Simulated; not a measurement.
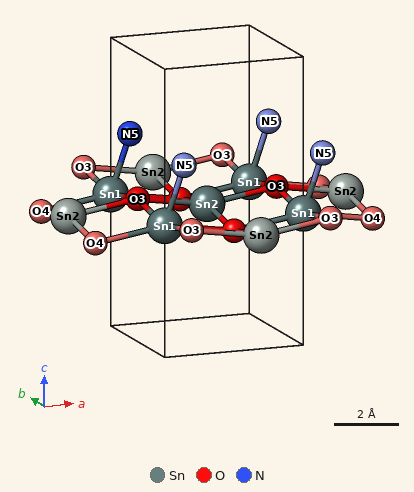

*The starting structure (ball-and-stick view of the cell of the calculation, with the vacuum cut short, seen slightly off an axis; neighbours outside the cell are drawn fainter; atoms are numbered from 1 in the order of the input). An atom can appear more than once, as a periodic image.*

**Geometry relaxation of Sn2NO2 (part 1 of 2)**

- system: Sn2NO2 (slab, 5 atoms in the cell)
- method: DFT PBE+D3(BJ), scalar-relativistic, plane waves, PAW, PAW set soft_1, spin-polarised

The input holds or restrains some coordinates. Forces given for the steps count only the free coordinates. Figures and captions count atoms from 1; the log counts them from 0 in places.

The program's output
```
Engine: dft, x86_64-unknown-linux-gnu
Pseudopotentials: kind: paw
Pseudopotential: Sn, paw, valence charge 14, recommended cutoff 420 eV (normal), [file]
Pseudopotential: O, paw, valence charge 6, recommended cutoff 420 eV (normal), [file]
Pseudopotential: N, paw, valence charge 5, recommended cutoff 420 eV (normal), [file]
Functional definition: PBE
  parameter kappa = 0.804
  parameter beta = 0.06672455060314922
  exchange = pbe_x(kappa = kappa, mu = beta*pi^2/3)
  correlation = pbe_c(beta = beta)
Crystal: 5 atoms, lattice volume = 361.978 Å³
Basis set: ecut = 420 eV, 7079 PW (Γ), exchange–correlation on 64×64×240 points (8 copies of the dense FFT grid, shifted against one another)
Bands: 29, of which v1, the nominal top of the filled ones, is band 23 counted from 1 (22 counted from 0)
Symmetry: 1 space group operations
k-points: 20 of 36 (time reversal used)
Non-local potential: Sn, projectors of the file, l = 0: 2, l = 1: 2, l = 2: 2, l = 3: 1
Non-local potential: O, projectors of the file, l = 0: 2, l = 1: 2, l = 2: 1
Non-local potential: N, projectors of the file, l = 0: 2, l = 1: 2, l = 2: 1
PAW form: soft (Blöchl's): semilocal exchange-correlation on the pseudo side does not see the compensation charge
PAW one-centre angular grid: Sn, 590 points (default); XC on 64 Gauss nodes
PAW one-centre angular grid: O, 110 points (default); XC on 64 Gauss nodes
PAW one-centre angular grid: N, 110 points (default); XC on 64 Gauss nodes
Initial density: superposition of atomic densities (neutral atoms: chi_scale 0, normalization atom)
Starting moments: Σ|m| = 3 μB on 1 of 5 sites
Initial wavefunctions: pseudopotential atomic-orbital guess
Functional: x = pbe(κ = 0.804, μ = 0.2195149727645171), c = pbe(β = 0.06672455060314922)
SCF iter   1: F=—  HF=-13565.123002 eV  |F-HF|=—  |Δ(HF+E_count)|=         —  Δρ=3.40e-2 (↑3.40e-2 ↓3.26e-2)  dr2=1.91e1  dr2_m=2.08e-1  M=2.855 μB ∫|m|=2.891 μB  β_m=0.30  ethr=3.10e-3  p=-0.000 e·Å  D=-1.52e-6 V/Å  ΔV_dip=0.00 eV  dr2_dipole=2.21e-2  V_vac-E_F(+/−)=6.36/6.36 eV  ⟨swp⟩=7.1  Hψ=5431  notcnv=0
efield: sawtooth ramp at fractional position 0.8004 (placed from the atoms, in the widest stretch of the axis that holds none; the zero of the levels goes with the place), width 0.0400; the density the first Hamiltonian is built on has a dipole p = -0.000 e·Å; the dipole correction subtracts the counter field D = -1.52e-6 V/Å, which shifts the + side's vacuum level by +0.00 eV against the − side's; the planar-averaged density in the ramp window peaks in size at 1.9e-6 e/Å³
preconditioner: auto → LDOS  [metal: Δε(μ)=0.034 eV  Ē_g=16.611 eV  σ=0.050 eV  W_gap=0.37  n_scr=48 (ndim 8)  ℏωp=13.1 eV  f_vac=0.676  D(μ)=1.92/eV (n_scr^D=4)]
spin=Collinear: LDOS preconditioning applied to the charge; magnetization (m = ρ↑ − ρ↓) channel mixes plain (no charge-response kernel on spin).
SCF iter   2: F=—  HF=-13562.064569 eV  |F-HF|=—  |Δ(HF+E_count)|=    3.06e0  Δρ=2.00e-2 (↑1.62e-2 ↓2.00e-2)  dr2=5.68e0  dr2_m=2.71e-1  M=2.413 μB ∫|m|=2.493 μB  β_m=0.30  ethr=3.10e-3  p=-0.049 e·Å  D=-2.46e-2 V/Å  ΔV_dip=0.40 eV  dr2_dipole=1.21e-1  V_vac-E_F(+/−)=6.04/5.64 eV  ⟨swp⟩=2.8  Hψ=2216  notcnv=0  defer=73  κ⁻¹=1.0e0(r=1)
SCF iter   3: F=—  HF=-13561.234283 eV  |F-HF|=—  |Δ(HF+E_count)|=   8.30e-1  Δρ=1.79e-2 (↑7.14e-3 ↓1.79e-2)  dr2=2.52e0  dr2_m=2.99e-1  M=2.027 μB ∫|m|=2.165 μB  β_m=0.30  ethr=3.10e-3  p=-0.101 e·Å  D=-5.03e-2 V/Å  ΔV_dip=0.82 eV  dr2_dipole=2.57e-1  V_vac-E_F(+/−)=5.84/5.03 eV  ⟨swp⟩=2.9  Hψ=2146  notcnv=0  defer=62  κ⁻¹=6.5e-3(r=2)
SCF iter   4: F=—  HF=-13561.314512 eV  |F-HF|=—  |Δ(HF+E_count)|=   8.02e-2  Δρ=1.27e-2 (↑6.52e-3 ↓1.27e-2)  dr2=1.83e0  dr2_m=1.33e-1  M=2.051 μB ∫|m|=2.169 μB  β_m=0.30  ethr=3.10e-3  p=-0.123 e·Å  D=-6.15e-2 V/Å  ΔV_dip=1.00 eV  dr2_dipole=1.98e-1  V_vac-E_F(+/−)=5.97/4.97 eV  ⟨swp⟩=2.0  Hψ=1610  notcnv=0  defer=66  κ⁻¹=4.6e-3(r=3)
SCF iter   5: F=—  HF=-13561.184169 eV  |F-HF|=—  |Δ(HF+E_count)|=   1.30e-1  Δρ=1.03e-2 (↑4.57e-3 ↓1.03e-2)  dr2=1.23e0  dr2_m=9.50e-2  M=1.922 μB ∫|m|=2.066 μB  β_m=0.30  ethr=3.10e-3  p=-0.160 e·Å  D=-8.00e-2 V/Å  ΔV_dip=1.30 eV  dr2_dipole=1.76e-1  V_vac-E_F(+/−)=5.90/4.60 eV  ⟨swp⟩=2.1  Hψ=1460  notcnv=0  defer=66  κ⁻¹=2.1e-3(r=4)
SCF iter   6: F=—  HF=-13561.116575 eV  |F-HF|=—  |Δ(HF+E_count)|=   6.76e-2  Δρ=5.36e-3 (↑4.87e-3 ↓5.36e-3)  dr2=3.72e-1  dr2_m=2.03e-2  M=2.211 μB ∫|m|=2.290 μB  β_m=1.00  ethr=2.73e-3  p=-0.206 e·Å  D=-1.03e-1 V/Å  ΔV_dip=1.67 eV  dr2_dipole=9.15e-3  V_vac-E_F(+/−)=6.12/4.45 eV  ⟨swp⟩=2.1  Hψ=1487  notcnv=0  defer=66  κ⁻¹=1.1e-4(r=5)
SCF iter   7: F=—  HF=-13561.069985 eV  |F-HF|=—  |Δ(HF+E_count)|=   4.66e-2  Δρ=2.70e-3 (↑2.70e-3 ↓2.43e-3)  dr2=9.18e-2  dr2_m=2.30e-3  M=2.186 μB ∫|m|=2.268 μB  β_m=0.30  ethr=8.28e-4  p=-0.257 e·Å  D=-1.29e-1 V/Å  ΔV_dip=2.09 eV  dr2_dipole=6.38e-4  V_vac-E_F(+/−)=6.10/4.01 eV  ⟨swp⟩=2.6  Hψ=1848  notcnv=0  defer=71  κ⁻¹=9.4e-5(r=6)
SCF iter   8: F=—  HF=-13561.097612 eV  |F-HF|=—  |Δ(HF+E_count)|=   2.76e-2  Δρ=2.23e-3 (↑1.03e-3 ↓2.23e-3)  dr2=2.17e-2  dr2_m=5.83e-3  M=2.091 μB ∫|m|=2.188 μB  β_m=1.20  ethr=2.04e-4  p=-0.244 e·Å  D=-1.22e-1 V/Å  ΔV_dip=1.98 eV  dr2_dipole=2.39e-3  V_vac-E_F(+/−)=6.14/4.16 eV  ⟨swp⟩=3.1  Hψ=1697  notcnv=0  defer=68
Mixer restart at iter 8: flushing history
spin-set hold released at iteration 8 (site moments contracting): the magnetisation degrees of freedom join the quasi-Newton model from the next iteration; the mixer history was flushed
SCF iter   9: F=—  HF=-13561.104913 eV  |F-HF|=—  |Δ(HF+E_count)|=   7.30e-3  Δρ=1.47e-3 (↑8.40e-4 ↓1.47e-3)  dr2=2.66e-2  dr2_m=9.61e-4  M=2.027 μB ∫|m|=2.126 μB  β_m=0.46  ethr=4.82e-5  p=-0.246 e·Å  D=-1.23e-1 V/Å  ΔV_dip=1.99 eV  dr2_dipole=3.72e-3  V_vac-E_F(+/−)=6.17/4.17 eV  ⟨swp⟩=2.0  Hψ=1701  notcnv=0  defer=68
density mixer auto → msr1: a metal under ldos (density of states about μ 0.60 of a free-electron gas's, 48 screened modes)
SCF iter  10: F=—  HF=-13561.107741 eV  |F-HF|=—  |Δ(HF+E_count)|=   2.83e-3  Δρ=9.51e-4 (↑5.51e-4 ↓9.51e-4)  dr2=1.30e-2  dr2_m=5.66e-4  M=2.020 μB ∫|m|=2.117 μB  β_m=0.73  ethr=4.82e-5  p=-0.253 e·Å  D=-1.26e-1 V/Å  ΔV_dip=2.05 eV  dr2_dipole=1.78e-3  V_vac-E_F(+/−)=6.23/4.18 eV  ⟨swp⟩=1.6  Hψ=1180  notcnv=0  defer=66
SCF iter  11: F=—  HF=-13561.109435 eV  |F-HF|=—  |Δ(HF+E_count)|=   1.69e-3  Δρ=2.46e-4 (↑2.03e-4 ↓2.46e-4)  dr2=1.07e-3  dr2_m=6.57e-5  M=2.001 μB ∫|m|=2.096 μB  β_m=0.82  ethr=2.89e-5  p=-0.263 e·Å  D=-1.32e-1 V/Å  ΔV_dip=2.14 eV  dr2_dipole=1.05e-4  V_vac-E_F(+/−)=6.32/4.19 eV  ⟨swp⟩=2.1  Hψ=1592  notcnv=0  defer=66
SCF iter  12: F=—  HF=-13561.109493 eV  |F-HF|=—  |Δ(HF+E_count)|=   5.82e-5  Δρ=1.26e-4 (↑9.25e-5 ↓1.26e-4)  dr2=1.91e-4  dr2_m=1.08e-5  M=1.993 μB ∫|m|=2.086 μB  β_m=0.75  ethr=2.39e-6  p=-0.266 e·Å  D=-1.33e-1 V/Å  ΔV_dip=2.16 eV  dr2_dipole=2.62e-6  V_vac-E_F(+/−)=6.34/4.19 eV  ⟨swp⟩=2.9  Hψ=2170  notcnv=0  defer=66
SCF iter  13: F=—  HF=-13561.109468 eV  |F-HF|=—  |Δ(HF+E_count)|=   2.43e-5  Δρ=5.83e-5 (↑4.87e-5 ↓5.83e-5)  dr2=3.84e-5  dr2_m=5.07e-6  M=1.990 μB ∫|m|=2.084 μB  β_m=0.75  ethr=4.25e-7  p=-0.265 e·Å  D=-1.33e-1 V/Å  ΔV_dip=2.15 eV  dr2_dipole=2.09e-6  V_vac-E_F(+/−)=6.34/4.19 eV  ⟨swp⟩=2.0  Hψ=1960  notcnv=0  defer=66
SCF iter  14: F=-13561.109475 eV  HF=-13561.109474 eV  |F-HF|=2.55e-7  |Δ(HF+E_count)|=   5.79e-6  Δρ=2.98e-5 (↑2.21e-5 ↓2.98e-5)  dr2=7.23e-6  dr2_m=9.46e-7  M=1.990 μB ∫|m|=2.084 μB  ethr=3.47e-8  p=-0.266 e·Å  D=-1.33e-1 V/Å  ΔV_dip=2.16 eV  dr2_dipole=1.69e-8  V_vac-E_F(+/−)=6.34/4.18 eV  ⟨swp⟩=24.3  Hψ=12779  notcnv=0
SCF 1 converged in 14 iterations: F = -13561.109475 eV  dr2 = 7.23e-6
  greatest PAW one-centre occupation: 0.994 electrons in one spin orbital (limit 2), on the Sn atom at site 0 (counted from 0), in its partial waves of l = 2
relax step   1: F+E_penalty+E_count = -13561.10947455 eV  Δ(F+E_penalty+E_count) = +0.000e0 eV  max|allowed force component| = 3.109e-2 eV/Å  Δτ_max = 0.0000 Å  (14 SCF iters, dr2 threshold 1.56e-5 eV, accepted)
Initial density: handed on by an earlier stage of this run
Starting moments: Σ|m| = 3 μB on 1 of 5 sites; this step starts from the density that it was given
Initial wavefunctions: those handed on with the density
iter 1 solved again at ethr=1.22e-7 eV; its pass at ethr=3.10e-3 eV (dr2=5.51e-5 eV) is discarded
SCF iter   1: F=—  HF=-13561.109458 eV  |F-HF|=—  |Δ(HF+E_count)|=         —  Δρ=1.89e-4 (↑8.44e-5 ↓1.89e-4)  dr2=5.35e-5  dr2_m=5.12e-5  M=1.993 μB ∫|m|=2.087 μB  β_m=1.20  ethr=1.22e-7  p=-0.266 e·Å  D=-1.33e-1 V/Å  ΔV_dip=2.16 eV  dr2_dipole=1.13e-6  V_vac-E_F(+/−)=6.34/4.18 eV  ⟨swp⟩=2.0  Hψ=3504  notcnv=0  defer=1
efield: sawtooth ramp at fractional position 0.8004 (handed on by an earlier solve), width 0.0400; the density the first Hamiltonian is built on has a dipole p = -0.266 e·Å; the dipole correction subtracts the counter field D = -1.33e-1 V/Å, which shifts the + side's vacuum level by +2.16 eV against the − side's; the planar-averaged density in the ramp window peaks in size at 2.2e-6 e/Å³
preconditioner: auto → LDOS  [metal: Δε(μ)=0.018 eV  Ē_g=16.264 eV  σ=0.050 eV  W_gap=0.20  n_scr=48 (ndim 8)  ℏωp=13.1 eV  f_vac=0.698  D(μ)=2.49/eV (n_scr^D=4)]
spin=Collinear: LDOS preconditioning applied to the charge; magnetization (m = ρ↑ − ρ↓) channel mixes plain (no charge-response kernel on spin).
SCF iter   2: F=—  HF=-13561.109532 eV  |F-HF|=—  |Δ(HF+E_count)|=   7.39e-5  Δρ=5.89e-5 (↑5.89e-5 ↓5.65e-5)  dr2=2.83e-5  dr2_m=8.26e-7  M=1.993 μB ∫|m|=2.087 μB  β_m=0.31  ethr=1.19e-7  p=-0.266 e·Å  D=-1.33e-1 V/Å  ΔV_dip=2.16 eV  dr2_dipole=4.02e-7  V_vac-E_F(+/−)=6.34/4.18 eV  ⟨swp⟩=2.0  Hψ=1504  notcnv=0  defer=1
density mixer auto → msr1: a metal under ldos (density of states about μ 0.60 of a free-electron gas's, 48 screened modes)
SCF iter   3: F=—  HF=-13561.109531 eV  |F-HF|=—  |Δ(HF+E_count)|=   1.61e-6  Δρ=4.47e-5 (↑4.47e-5 ↓3.38e-5)  dr2=1.22e-5  dr2_m=8.72e-7  M=1.993 μB ∫|m|=2.087 μB  β_m=0.59  ethr=6.30e-8  p=-0.266 e·Å  D=-1.33e-1 V/Å  ΔV_dip=2.16 eV  dr2_dipole=1.14e-7  V_vac-E_F(+/−)=6.34/4.18 eV  ⟨swp⟩=1.0  Hψ=1094  notcnv=0  defer=1
SCF iter   4: F=—  HF=-13561.109535 eV  |F-HF|=—  |Δ(HF+E_count)|=   4.20e-6  Δρ=8.02e-6 (↑8.02e-6 ↓7.29e-6)  dr2=5.19e-7  dr2_m=7.81e-8  M=1.993 μB ∫|m|=2.087 μB  β_m=0.66  ethr=2.72e-8  p=-0.266 e·Å  D=-1.33e-1 V/Å  ΔV_dip=2.16 eV  dr2_dipole=5.11e-11  V_vac-E_F(+/−)=6.34/4.18 eV  ⟨swp⟩=2.0  Hψ=1496  notcnv=0  defer=1
SCF iter   5: F=—  HF=-13561.109537 eV  |F-HF|=—  |Δ(HF+E_count)|=   1.66e-6  Δρ=3.71e-6 (↑3.71e-6 ↓2.83e-6)  dr2=1.51e-7  dr2_m=1.57e-8  M=1.993 μB ∫|m|=2.087 μB  β_m=0.65  ethr=1.15e-9  p=-0.266 e·Å  D=-1.33e-1 V/Å  ΔV_dip=2.16 eV  dr2_dipole=1.70e-8  V_vac-E_F(+/−)=6.34/4.18 eV  ⟨swp⟩=2.7  Hψ=2046  notcnv=0  defer=1
SCF iter   6: F=-13561.109537 eV  HF=-13561.109537 eV  |F-HF|=9.28e-8  |Δ(HF+E_count)|=   3.24e-7  Δρ=1.71e-6 (↑1.71e-6 ↓1.45e-6)  dr2=2.70e-8  dr2_m=3.47e-9  M=1.993 μB ∫|m|=2.087 μB  ethr=2.22e-10  p=-0.266 e·Å  D=-1.33e-1 V/Å  ΔV_dip=2.16 eV  dr2_dipole=9.65e-10  V_vac-E_F(+/−)=6.34/4.18 eV  ⟨swp⟩=15.8  Hψ=9104  notcnv=0
SCF 2 converged in 6 iterations: F = -13561.109537 eV  dr2 = 2.70e-8
relax step   2: F+E_penalty+E_count = -13561.10953693 eV  Δ(F+E_penalty+E_count) = -6.238e-5 eV  max|allowed force component| = 8.764e-3 eV/Å  Δτ_max = 0.0029 Å  (6 SCF iters, accepted)
```

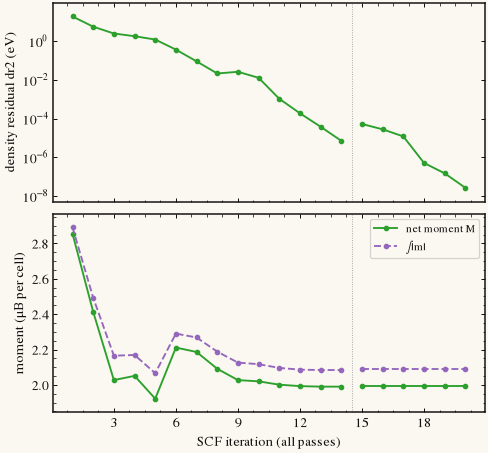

*Convergence of the self-consistent field: density residual dr2 and magnetic moment against the SCF iteration. The dotted lines part the SCF passes of the relaxation: geometry steps, rejected trials and re-solves on a re-selected basis.*

The passes take 14 and 6 iterations. The net moment goes from 2.9 to 2.0 μB per cell.

Cost: the PBE+D3(BJ) relaxation behind this (5 atoms in its input) needed 29 s (wall time) on one thread of AMD EPYC 9R45 (Zen 5), with a peak memory of 0.75 GiB. Command: `dft run input.yaml --threads 1 --pin off --max-ram 3072MiB --backend cpu --events-out ev --progress --plain --runs-dir out`. The host was shared, so the time is rough. The program was a development build.
